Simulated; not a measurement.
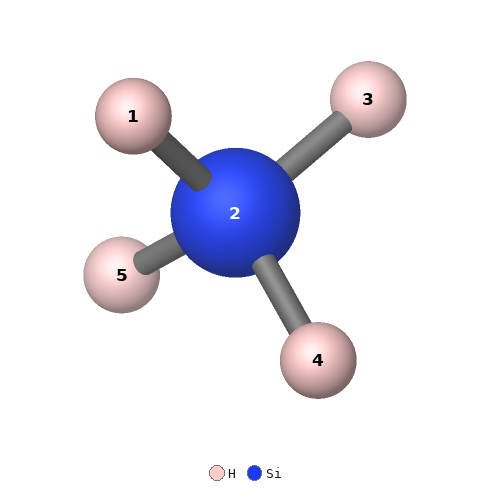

Computed geometry: PBE0-D4/def2-TZVP optimisation.

List the bonds and their lengths.

```csv
bond,length (Å)
H1–Si2,1.485
Si2–H3,1.485
Si2–H4,1.485
Si2–H5,1.485
```

The PBE0-D4/def2-TZVP relaxation behind this (5 atoms in its input) took 1.1 s of wall time on 4 threads of Arm Neoverse V1. The host was shared, and the program was a development build.
